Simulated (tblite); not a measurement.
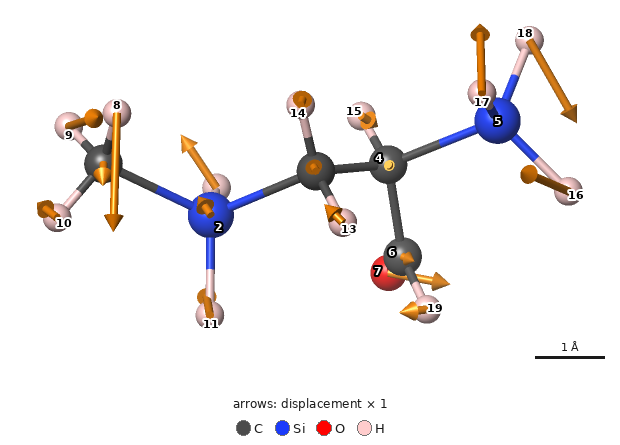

A relaxation of C4H12OSi2. The starting structure is drawn; orange arrows show the displacements, at their true length. The two geometries are superimposed by the best rigid fit.

The picture is a ball-and-stick view, seen from a free direction.

Theory: GFN2-xTB geometry optimisation, gas phase in tblite 0.8.0. 

Atoms of which element are displaced furthest, and by how much?

Answer. Hydrogen: up to 1.77 Å, against 0.96 Å for oxygen.

What happened in the run?

Answer. The largest move after the best rigid fit is that of an H atom, 1.77 Å. Largest moves by element: H 1.77 Å, O 0.96 Å, C 0.47 Å, Si 0.44 Å. Some distances before and after: C–Si 1.871 → 1.930 Å, C–Si 1.851 → 1.909 Å, C–Si 1.861 → 1.897 Å, C–H 1.114 → 1.086 Å. Bond angles that change, for instance: H–C–H 113.1° → 106.2°, Si–C–C 106.1° → 112.1°, C–Si–C 113.8° → 108.5°. Among other motions, groups turn about C–Si by about 60°, C–Si by about 50°, C–Si by about 35°. The energy falls by 48.0 kJ/mol in 192 geometry steps.

Run time: the GFN2-xTB geometry optimisation behind this (19 atoms in its input) took 2.7 s of wall time on one thread of Arm Neoverse N1, with a peak memory of 0.18 GiB. The host was shared with other jobs.
